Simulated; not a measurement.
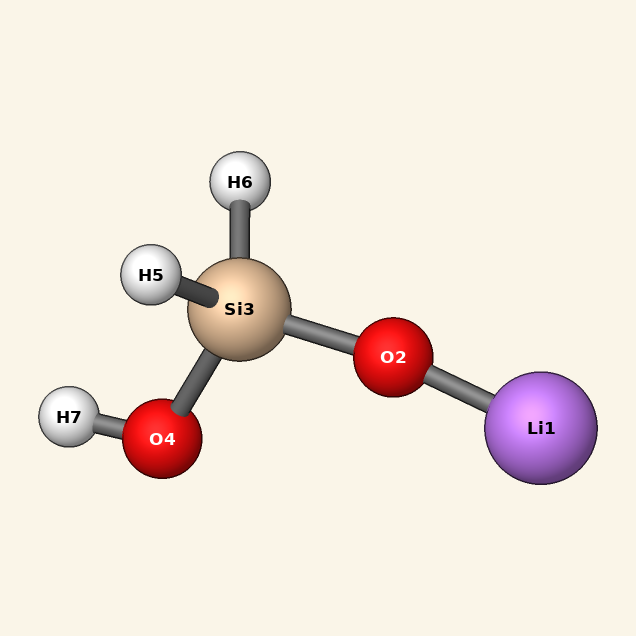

The questions are on Mulliken charges. The geometry was computed by an optimisation with PBE-D4/def2-SVP. No frequency run is at hand to confirm it as a minimum. Properties computed with RKS PBE-D4/def2-SVP.

Give the Mulliken charges atom by atom.

```csv
atom,value (e)
Li1,0.61
O2,−0.65
Si3,0.60
O4,−0.40
H5,−0.17
H6,−0.17
H7,0.17
```

Mulliken values depend strongly on the basis set and can even reverse the polarity of a bond.

Run time: the run behind this (7 atoms in its input) took 10 s of wall time on 2 threads of Arm Neoverse V2. The host was shared with other jobs. The program was a development build.
